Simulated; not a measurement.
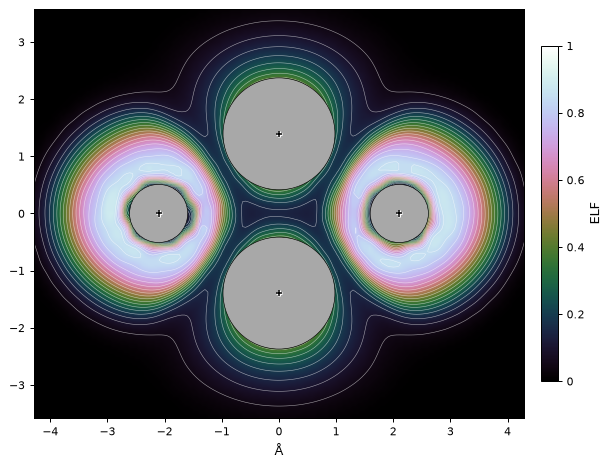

The electron localisation function on a plane through atoms (crosses mark nuclei in the plane; grey discs cover the cores).

All numbers below come from RKS PBE0-D4/def2-TZVP.

Candidates:
A. F₂Zn
B. C₄H₁₀W
C. Au₂Cl₂

### Which system is this?

Candidate C: Au₂Cl₂ on the molecular plane, which holds Au and Cl. Au–Cl (2.52 Å): the ELF peaks at about 0.85 in the valence shell of Cl, 0.8 Å from its nucleus, and drops to about 0.20 between the two atoms.

Time and hardware: 3 timed runs behind this (PBE0-D4/def2-TZVP single point) took 0.8 to 4.8 s of wall time each, on 4 threads of Arm Neoverse V2. Shared hosts; development build.
